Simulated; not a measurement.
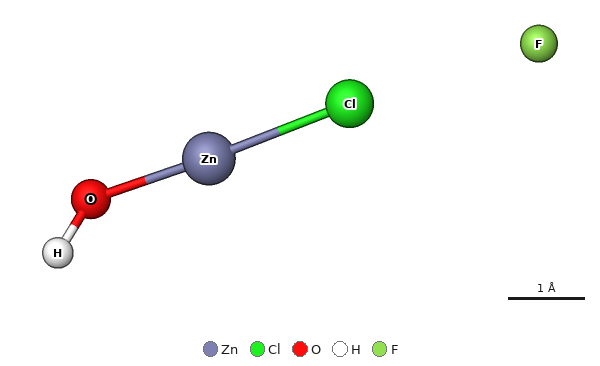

**Figure 1.** The input geometry (ball-and-stick view, seen at an oblique angle). Sticks mark near contacts. Bond lengths as drawn: Cl–Zn 2.11 Å, H–O 0.95 Å and O–Zn 1.77 Å.

## Molecular dynamics of ZnHClOF (part 1 of 4)

ZnHClOF, multiplicity 2, computed with UKS BHLYP-D4/def2-mTZVP.

It belongs to a series of runs on one base structure; here: dynamics from the highest image of the converged band.

Input
```yaml
crystal:
  periodic: [false, false, false]
  atoms:
    - { symbol: Zn, position_ang: [0.014095, -0.050767, -0.044027] }
    - { symbol: Cl, position_ang: [-0.021366, 0.076976, 2.057428] }
    - { symbol: O, position_ang: [0.014328, -0.051623, -1.814302] }
    - { symbol: H, position_ang: [0.242215, -0.872423, -2.242882] }
    - { symbol: F, position_ang: [0.005428, -0.019563, 4.906683] }
magnetization:
  spin_polarized: true
  initial_magnetization: 1
basis:
  gaussian: { orbitals: def2-mTZVP }
hamiltonian:
  xc: { name: BHLYP }
  dispersion: d4
md:
  timestep: 0.5
  n_steps: 200
  ensemble: nve
  temperature: 300.0
  initial_velocities: maxwell_boltzmann
  seed: 4421
```

Launch command:
```bash
dft run input.yaml --threads 4 --pin off --max-ram 5120MiB --backend cpu --events-out ev --progress --plain --runs-dir out
```

The program's output
```
Engine: dft, x86_64-unknown-linux-gnu
Functional definition: BHLYP
  parameter a = 0.5
  exchange = (1 - a)*b88_x + a*exact_x
  correlation = lyp_c
1010 factors; integrals over basis functions are off by at most 4.9e-4 eV
mean field evaluation 1: about -65705.9277 eV, gradient 5.5e1 eV
mean field evaluation 2: about -65348.9426 eV, gradient 1.4e2 eV
mean field evaluation 4: about -65705.4061 eV, gradient 5.1e1 eV
mean field evaluation 8: about -65720.7079 eV, gradient 1.0e0 eV
mean field evaluation 16: about -65720.7916 eV, gradient 9.6e-3 eV
mean field evaluation 32: about -65720.7574 eV, gradient 1.0e-1 eV
mean field -65720.79172057 eV, -2415.1945485783 hartree, gradient 4.6e-7 eV, S^2 0.752140; 4 other end points of the search recorded, 0 dependent functions left out
the calculation of the forces begins
reference -65720.79187367 eV, -2415.1945542045 hartree; 33, 32 occupied and 68, 69 virtual orbitals, 1010 factors
md step     0: t =     0.00 fs  T =   300.0 K  F+E_penalty+E_count = -65720.88595276 eV  E_kin = 0.116334 eV  conserved = -65720.76961876 eV  (216 SCF iters)
these checks for a lower state are left out or cut short: starts, cluster_reference, orbital_swaps, neighbouring_geometries, increment
1010 factors; integrals over basis functions are off by at most 4.9e-4 eV
mean field -65720.78827472 eV, -2415.1944219456 hartree, gradient 5.0e-7 eV, S^2 0.752138; 0 other end points of the search recorded, 0 dependent functions left out
the calculation of the forces begins
reference -65720.78842814 eV, -2415.1944275839 hartree; 33, 32 occupied and 68, 69 virtual orbitals, 1010 factors
md step     1: t =     0.50 fs  T =   291.6 K  F+E_penalty+E_count = -65720.88254291 eV  E_kin = 0.113059 eV  conserved = -65720.76948347 eV  (103 SCF iters)
[... from here on the SCF iterations and repeated set-up lines of each step are left out, up to the last step ...]
md step     2: t =     1.00 fs  T =   270.4 K  F+E_penalty+E_count = -65720.87408141 eV  E_kin = 0.104856 eV  conserved = -65720.76922513 eV  (101 SCF iters)
md step     3: t =     1.50 fs  T =   246.4 K  F+E_penalty+E_count = -65720.86450590 eV  E_kin = 0.095530 eV  conserved = -65720.76897608 eV  (103 SCF iters)
md step     4: t =     2.00 fs  T =   229.1 K  F+E_penalty+E_count = -65720.85768850 eV  E_kin = 0.088850 eV  conserved = -65720.76883846 eV  (101 SCF iters)
md step     5: t =     2.50 fs  T =   224.2 K  F+E_penalty+E_count = -65720.85579200 eV  E_kin = 0.086931 eV  conserved = -65720.76886144 eV  (59 SCF iters)
md step     6: t =     3.00 fs  T =   230.6 K  F+E_penalty+E_count = -65720.85845907 eV  E_kin = 0.089421 eV  conserved = -65720.76903795 eV  (103 SCF iters)
md step     7: t =     3.50 fs  T =   241.5 K  F+E_penalty+E_count = -65720.86293486 eV  E_kin = 0.093632 eV  conserved = -65720.76930335 eV  (103 SCF iters)
md step     8: t =     4.00 fs  T =   246.5 K  F+E_penalty+E_count = -65720.86513370 eV  E_kin = 0.095593 eV  conserved = -65720.76954032 eV  (101 SCF iters)
md step     9: t =     4.50 fs  T =   237.0 K  F+E_penalty+E_count = -65720.86151388 eV  E_kin = 0.091902 eV  conserved = -65720.76961138 eV  (102 SCF iters)
md step    10: t =     5.00 fs  T =   210.8 K  F+E_penalty+E_count = -65720.85118325 eV  E_kin = 0.081748 eV  conserved = -65720.76943570 eV  (105 SCF iters)
md step    11: t =     5.50 fs  T =   175.2 K  F+E_penalty+E_count = -65720.83702741 eV  E_kin = 0.067946 eV  conserved = -65720.76908100 eV  (100 SCF iters)
md step    12: t =     6.00 fs  T =   143.9 K  F+E_penalty+E_count = -65720.82455486 eV  E_kin = 0.055785 eV  conserved = -65720.76877029 eV  (100 SCF iters)
md step    13: t =     6.50 fs  T =   128.4 K  F+E_penalty+E_count = -65720.81850252 eV  E_kin = 0.049774 eV  conserved = -65720.76872890 eV  (98 SCF iters)
md step    14: t =     7.00 fs  T =   130.3 K  F+E_penalty+E_count = -65720.81950074 eV  E_kin = 0.050516 eV  conserved = -65720.76898511 eV  (101 SCF iters)
md step    15: t =     7.50 fs  T =   140.1 K  F+E_penalty+E_count = -65720.82366866 eV  E_kin = 0.054328 eV  conserved = -65720.76934067 eV  (100 SCF iters)
md step    16: t =     8.00 fs  T =   144.3 K  F+E_penalty+E_count = -65720.82552839 eV  E_kin = 0.055975 eV  conserved = -65720.76955344 eV  (100 SCF iters)
md step    17: t =     8.50 fs  T =   134.5 K  F+E_penalty+E_count = -65720.82166082 eV  E_kin = 0.052144 eV  conserved = -65720.76951730 eV  (105 SCF iters)
md step    18: t =     9.00 fs  T =   111.2 K  F+E_penalty+E_count = -65720.81242670 eV  E_kin = 0.043137 eV  conserved = -65720.76928934 eV  (103 SCF iters)
md step    19: t =     9.50 fs  T =    83.1 K  F+E_penalty+E_count = -65720.80121465 eV  E_kin = 0.032209 eV  conserved = -65720.76900613 eV  (100 SCF iters)
md step    20: t =    10.00 fs  T =    60.8 K  F+E_penalty+E_count = -65720.79237370 eV  E_kin = 0.023577 eV  conserved = -65720.76879707 eV  (102 SCF iters)
md step    21: t =    10.50 fs  T =    52.7 K  F+E_penalty+E_count = -65720.78916209 eV  E_kin = 0.020420 eV  conserved = -65720.76874162 eV  (60 SCF iters)
md step    22: t =    11.00 fs  T =    60.8 K  F+E_penalty+E_count = -65720.79244881 eV  E_kin = 0.023590 eV  conserved = -65720.76885902 eV  (104 SCF iters)
md step    23: t =    11.50 fs  T =    80.7 K  F+E_penalty+E_count = -65720.80039648 eV  E_kin = 0.031289 eV  conserved = -65720.76910719 eV  (102 SCF iters)
md step    24: t =    12.00 fs  T =   102.6 K  F+E_penalty+E_count = -65720.80915703 eV  E_kin = 0.039772 eV  conserved = -65720.76938510 eV  (99 SCF iters)
md step    25: t =    12.50 fs  T =   115.9 K  F+E_penalty+E_count = -65720.81450754 eV  E_kin = 0.044955 eV  conserved = -65720.76955223 eV  (101 SCF iters)
md step    26: t =    13.00 fs  T =   114.9 K  F+E_penalty+E_count = -65720.81404355 eV  E_kin = 0.044554 eV  conserved = -65720.76948944 eV  (99 SCF iters)
md step    27: t =    13.50 fs  T =   102.5 K  F+E_penalty+E_count = -65720.80893388 eV  E_kin = 0.039738 eV  conserved = -65720.76919562 eV  (104 SCF iters)
md step    28: t =    14.00 fs  T =    90.2 K  F+E_penalty+E_count = -65720.80380240 eV  E_kin = 0.034959 eV  conserved = -65720.76884336 eV  (102 SCF iters)
md step    29: t =    14.50 fs  T =    91.2 K  F+E_penalty+E_count = -65720.80403872 eV  E_kin = 0.035352 eV  conserved = -65720.76868706 eV  (105 SCF iters)
md step    30: t =    15.00 fs  T =   111.3 K  F+E_penalty+E_count = -65720.81200229 eV  E_kin = 0.043150 eV  conserved = -65720.76885224 eV  (97 SCF iters)
md step    31: t =    15.50 fs  T =   144.3 K  F+E_penalty+E_count = -65720.82518792 eV  E_kin = 0.055973 eV  conserved = -65720.76921536 eV  (102 SCF iters)
md step    32: t =    16.00 fs  T =   176.7 K  F+E_penalty+E_count = -65720.83803021 eV  E_kin = 0.068508 eV  conserved = -65720.76952263 eV  (104 SCF iters)
md step    33: t =    16.50 fs  T =   196.2 K  F+E_penalty+E_count = -65720.84568876 eV  E_kin = 0.076088 eV  conserved = -65720.76960035 eV  (103 SCF iters)
md step    34: t =    17.00 fs  T =   199.4 K  F+E_penalty+E_count = -65720.84675279 eV  E_kin = 0.077305 eV  conserved = -65720.76944784 eV  (105 SCF iters)
md step    35: t =    17.50 fs  T =   191.4 K  F+E_penalty+E_count = -65720.84339187 eV  E_kin = 0.074210 eV  conserved = -65720.76918154 eV  (101 SCF iters)
md step    36: t =    18.00 fs  T =   182.3 K  F+E_penalty+E_count = -65720.83964270 eV  E_kin = 0.070703 eV  conserved = -65720.76893956 eV  (107 SCF iters)
md step    37: t =    18.50 fs  T =   181.6 K  F+E_penalty+E_count = -65720.83925374 eV  E_kin = 0.070433 eV  conserved = -65720.76882120 eV  (101 SCF iters)
md step    38: t =    19.00 fs  T =   193.9 K  F+E_penalty+E_count = -65720.84407435 eV  E_kin = 0.075206 eV  conserved = -65720.76886866 eV  (105 SCF iters)
md step    39: t =    19.50 fs  T =   217.4 K  F+E_penalty+E_count = -65720.85335566 eV  E_kin = 0.084290 eV  conserved = -65720.76906527 eV  (98 SCF iters)
md step    40: t =    20.00 fs  T =   244.2 K  F+E_penalty+E_count = -65720.86402139 eV  E_kin = 0.094684 eV  conserved = -65720.76933755 eV  (99 SCF iters)
md step    41: t =    20.50 fs  T =   263.8 K  F+E_penalty+E_count = -65720.87186897 eV  E_kin = 0.102305 eV  conserved = -65720.76956407 eV  (106 SCF iters)
md step    42: t =    21.00 fs  T =   267.9 K  F+E_penalty+E_count = -65720.87350041 eV  E_kin = 0.103887 eV  conserved = -65720.76961293 eV  (138 SCF iters)
md step    43: t =    21.50 fs  T =   255.1 K  F+E_penalty+E_count = -65720.86833201 eV  E_kin = 0.098912 eV  conserved = -65720.76942009 eV  (109 SCF iters)
md step    44: t =    22.00 fs  T =   233.1 K  F+E_penalty+E_count = -65720.85946506 eV  E_kin = 0.090393 eV  conserved = -65720.76907218 eV  (100 SCF iters)
md step    45: t =    22.50 fs  T =   215.3 K  F+E_penalty+E_count = -65720.85226418 eV  E_kin = 0.083471 eV  conserved = -65720.76879363 eV  (102 SCF iters)
md step    46: t =    23.00 fs  T =   211.9 K  F+E_penalty+E_count = -65720.85095719 eV  E_kin = 0.082170 eV  conserved = -65720.76878763 eV  (102 SCF iters)
md step    47: t =    23.50 fs  T =   223.3 K  F+E_penalty+E_count = -65720.85563466 eV  E_kin = 0.086579 eV  conserved = -65720.76905544 eV  (104 SCF iters)
md step    48: t =    24.00 fs  T =   239.4 K  F+E_penalty+E_count = -65720.86222788 eV  E_kin = 0.092832 eV  conserved = -65720.76939626 eV  (108 SCF iters)
md step    49: t =    24.50 fs  T =   247.3 K  F+E_penalty+E_count = -65720.86546958 eV  E_kin = 0.095882 eV  conserved = -65720.76958709 eV  (107 SCF iters)
md step    50: t =    25.00 fs  T =   239.1 K  F+E_penalty+E_count = -65720.86227177 eV  E_kin = 0.092731 eV  conserved = -65720.76954107 eV  (105 SCF iters)
md step    51: t =    25.50 fs  T =   216.2 K  F+E_penalty+E_count = -65720.85315448 eV  E_kin = 0.083835 eV  conserved = -65720.76931979 eV  (108 SCF iters)
md step    52: t =    26.00 fs  T =   186.6 K  F+E_penalty+E_count = -65720.84141539 eV  E_kin = 0.072364 eV  conserved = -65720.76905154 eV  (105 SCF iters)
md step    53: t =    26.50 fs  T =   160.7 K  F+E_penalty+E_count = -65720.83118059 eV  E_kin = 0.062327 eV  conserved = -65720.76885390 eV  (106 SCF iters)
md step    54: t =    27.00 fs  T =   146.3 K  F+E_penalty+E_count = -65720.82553559 eV  E_kin = 0.056738 eV  conserved = -65720.76879770 eV  (105 SCF iters)
md step    55: t =    27.50 fs  T =   145.6 K  F+E_penalty+E_count = -65720.82536341 eV  E_kin = 0.056464 eV  conserved = -65720.76889976 eV  (98 SCF iters)
md step    56: t =    28.00 fs  T =   154.6 K  F+E_penalty+E_count = -65720.82906233 eV  E_kin = 0.059939 eV  conserved = -65720.76912321 eV  (102 SCF iters)
md step    57: t =    28.50 fs  T =   164.5 K  F+E_penalty+E_count = -65720.83315352 eV  E_kin = 0.063773 eV  conserved = -65720.76938013 eV  (107 SCF iters)
md step    58: t =    29.00 fs  T =   165.5 K  F+E_penalty+E_count = -65720.83371471 eV  E_kin = 0.064169 eV  conserved = -65720.76954524 eV  (107 SCF iters)
md step    59: t =    29.50 fs  T =   151.7 K  F+E_penalty+E_count = -65720.82834398 eV  E_kin = 0.058838 eV  conserved = -65720.76950586 eV  (113 SCF iters)
md step    60: t =    30.00 fs  T =   125.3 K  F+E_penalty+E_count = -65720.81783660 eV  E_kin = 0.048592 eV  conserved = -65720.76924487 eV  (104 SCF iters)
md step    61: t =    30.50 fs  T =    96.5 K  F+E_penalty+E_count = -65720.80632776 eV  E_kin = 0.037428 eV  conserved = -65720.76889949 eV  (101 SCF iters)
md step    62: t =    31.00 fs  T =    78.5 K  F+E_penalty+E_count = -65720.79912894 eV  E_kin = 0.030428 eV  conserved = -65720.76870101 eV  (108 SCF iters)
md step    63: t =    31.50 fs  T =    78.6 K  F+E_penalty+E_count = -65720.79925698 eV  E_kin = 0.030462 eV  conserved = -65720.76879461 eV  (61 SCF iters)
md step    64: t =    32.00 fs  T =    93.3 K  F+E_penalty+E_count = -65720.80529477 eV  E_kin = 0.036187 eV  conserved = -65720.76910743 eV  (109 SCF iters)
md step    65: t =    32.50 fs  T =   111.0 K  F+E_penalty+E_count = -65720.81245946 eV  E_kin = 0.043043 eV  conserved = -65720.76941657 eV  (104 SCF iters)
md step    66: t =    33.00 fs  T =   119.6 K  F+E_penalty+E_count = -65720.81591469 eV  E_kin = 0.046378 eV  conserved = -65720.76953713 eV  (107 SCF iters)
md step    67: t =    33.50 fs  T =   113.9 K  F+E_penalty+E_count = -65720.81361799 eV  E_kin = 0.044184 eV  conserved = -65720.76943362 eV  (105 SCF iters)
md step    68: t =    34.00 fs  T =    97.4 K  F+E_penalty+E_count = -65720.80698228 eV  E_kin = 0.037788 eV  conserved = -65720.76919408 eV  (106 SCF iters)
md step    69: t =    34.50 fs  T =    79.1 K  F+E_penalty+E_count = -65720.79961345 eV  E_kin = 0.030668 eV  conserved = -65720.76894558 eV  (139 SCF iters)
md step    70: t =    35.00 fs  T =    68.5 K  F+E_penalty+E_count = -65720.79534834 eV  E_kin = 0.026557 eV  conserved = -65720.76879132 eV  (100 SCF iters)
md step    71: t =    35.50 fs  T =    71.7 K  F+E_penalty+E_count = -65720.79659861 eV  E_kin = 0.027813 eV  conserved = -65720.76878577 eV  (58 SCF iters)
md step    72: t =    36.00 fs  T =    89.0 K  F+E_penalty+E_count = -65720.80345095 eV  E_kin = 0.034520 eV  conserved = -65720.76893123 eV  (110 SCF iters)
md step    73: t =    36.50 fs  T =   114.6 K  F+E_penalty+E_count = -65720.81362854 eV  E_kin = 0.044451 eV  conserved = -65720.76917779 eV  (106 SCF iters)
md step    74: t =    37.00 fs  T =   139.0 K  F+E_penalty+E_count = -65720.82331740 eV  E_kin = 0.053891 eV  conserved = -65720.76942596 eV  (106 SCF iters)
md step    75: t =    37.50 fs  T =   152.7 K  F+E_penalty+E_count = -65720.82876946 eV  E_kin = 0.059221 eV  conserved = -65720.76954818 eV  (105 SCF iters)
md step    76: t =    38.00 fs  T =   151.7 K  F+E_penalty+E_count = -65720.82827536 eV  E_kin = 0.058826 eV  conserved = -65720.76944964 eV  (107 SCF iters)
md step    77: t =    38.50 fs  T =   140.3 K  F+E_penalty+E_count = -65720.82354017 eV  E_kin = 0.054387 eV  conserved = -65720.76915274 eV  (107 SCF iters)
md step    78: t =    39.00 fs  T =   129.9 K  F+E_penalty+E_count = -65720.81921797 eV  E_kin = 0.050385 eV  conserved = -65720.76883275 eV  (104 SCF iters)
md step    79: t =    39.50 fs  T =   132.8 K  F+E_penalty+E_count = -65720.82020239 eV  E_kin = 0.051485 eV  conserved = -65720.76871732 eV  (97 SCF iters)
md step    80: t =    40.00 fs  T =   153.0 K  F+E_penalty+E_count = -65720.82823862 eV  E_kin = 0.059341 eV  conserved = -65720.76889727 eV  (102 SCF iters)
md step    81: t =    40.50 fs  T =   184.0 K  F+E_penalty+E_count = -65720.84059278 eV  E_kin = 0.071351 eV  conserved = -65720.76924172 eV  (108 SCF iters)
md step    82: t =    41.00 fs  T =   212.6 K  F+E_penalty+E_count = -65720.85197900 eV  E_kin = 0.082461 eV  conserved = -65720.76951770 eV  (106 SCF iters)
md step    83: t =    41.50 fs  T =   228.1 K  F+E_penalty+E_count = -65720.85804583 eV  E_kin = 0.088470 eV  conserved = -65720.76957589 eV  (108 SCF iters)
md step    84: t =    42.00 fs  T =   227.7 K  F+E_penalty+E_count = -65720.85771755 eV  E_kin = 0.088295 eV  conserved = -65720.76942208 eV  (105 SCF iters)
md step    85: t =    42.50 fs  T =   216.8 K  F+E_penalty+E_count = -65720.85321935 eV  E_kin = 0.084054 eV  conserved = -65720.76916572 eV  (107 SCF iters)
md step    86: t =    43.00 fs  T =   205.1 K  F+E_penalty+E_count = -65720.84845968 eV  E_kin = 0.079525 eV  conserved = -65720.76893425 eV  (109 SCF iters)
md step    87: t =    43.50 fs  T =   201.7 K  F+E_penalty+E_count = -65720.84703737 eV  E_kin = 0.078217 eV  conserved = -65720.76882041 eV  (104 SCF iters)
md step    88: t =    44.00 fs  T =   211.1 K  F+E_penalty+E_count = -65720.85073906 eV  E_kin = 0.081874 eV  conserved = -65720.76886504 eV  (104 SCF iters)
md step    89: t =    44.50 fs  T =   231.6 K  F+E_penalty+E_count = -65720.85886308 eV  E_kin = 0.089808 eV  conserved = -65720.76905504 eV  (105 SCF iters)
md step    90: t =    45.00 fs  T =   255.6 K  F+E_penalty+E_count = -65720.86844151 eV  E_kin = 0.099119 eV  conserved = -65720.76932228 eV  (107 SCF iters)
md step    91: t =    45.50 fs  T =   272.9 K  F+E_penalty+E_count = -65720.87535963 eV  E_kin = 0.105809 eV  conserved = -65720.76955019 eV  (110 SCF iters)
md step    92: t =    46.00 fs  T =   274.9 K  F+E_penalty+E_count = -65720.87621468 eV  E_kin = 0.106607 eV  conserved = -65720.76960763 eV  (110 SCF iters)
md step    93: t =    46.50 fs  T =   260.2 K  F+E_penalty+E_count = -65720.87031507 eV  E_kin = 0.100890 eV  conserved = -65720.76942539 eV  (107 SCF iters)
md step    94: t =    47.00 fs  T =   236.1 K  F+E_penalty+E_count = -65720.86062890 eV  E_kin = 0.091547 eV  conserved = -65720.76908146 eV  (104 SCF iters)
md step    95: t =    47.50 fs  T =   215.8 K  F+E_penalty+E_count = -65720.85248338 eV  E_kin = 0.083687 eV  conserved = -65720.76879683 eV  (101 SCF iters)
md step    96: t =    48.00 fs  T =   210.0 K  F+E_penalty+E_count = -65720.85020896 eV  E_kin = 0.081427 eV  conserved = -65720.76878168 eV  (131 SCF iters)
md step    97: t =    48.50 fs  T =   219.2 K  F+E_penalty+E_count = -65720.85403726 eV  E_kin = 0.084989 eV  conserved = -65720.76904797 eV  (103 SCF iters)
md step    98: t =    49.00 fs  T =   233.5 K  F+E_penalty+E_count = -65720.85992819 eV  E_kin = 0.090531 eV  conserved = -65720.76939717 eV  (105 SCF iters)
md step    99: t =    49.50 fs  T =   239.6 K  F+E_penalty+E_count = -65720.86249728 eV  E_kin = 0.092898 eV  conserved = -65720.76959879 eV  (104 SCF iters)
md step   100: t =    50.00 fs  T =   229.4 K  F+E_penalty+E_count = -65720.85850297 eV  E_kin = 0.088946 eV  conserved = -65720.76955725 eV  (105 SCF iters)
md step   101: t =    50.50 fs  T =   203.9 K  F+E_penalty+E_count = -65720.84840487 eV  E_kin = 0.079073 eV  conserved = -65720.76933167 eV  (104 SCF iters)
md step   102: t =    51.00 fs  T =   171.5 K  F+E_penalty+E_count = -65720.83557176 eV  E_kin = 0.066517 eV  conserved = -65720.76905441 eV  (105 SCF iters)
md step   103: t =    51.50 fs  T =   142.9 K  F+E_penalty+E_count = -65720.82427222 eV  E_kin = 0.055423 eV  conserved = -65720.76884963 eV  (100 SCF iters)
md step   104: t =    52.00 fs  T =   126.1 K  F+E_penalty+E_count = -65720.81770389 eV  E_kin = 0.048910 eV  conserved = -65720.76879363 eV  (60 SCF iters)
md step   105: t =    52.50 fs  T =   123.4 K  F+E_penalty+E_count = -65720.81674689 eV  E_kin = 0.047842 eV  conserved = -65720.76890517 eV  (100 SCF iters)
md step   106: t =    53.00 fs  T =   130.3 K  F+E_penalty+E_count = -65720.81965681 eV  E_kin = 0.050513 eV  conserved = -65720.76914389 eV  (101 SCF iters)
md step   107: t =    53.50 fs  T =   137.5 K  F+E_penalty+E_count = -65720.82273530 eV  E_kin = 0.053324 eV  conserved = -65720.76941169 eV  (101 SCF iters)
md step   108: t =    54.00 fs  T =   135.0 K  F+E_penalty+E_count = -65720.82192131 eV  E_kin = 0.052351 eV  conserved = -65720.76957072 eV  (102 SCF iters)
```

Cost: the BHLYP-D4/def2-mTZVP dynamics run behind this (5 atoms in its input) took 7.5 min (wall time) on 4 threads of AMD EPYC 9R45 (Zen 5), with a peak memory of 0.39 GiB. The host was shared with other jobs. The program was a development build.
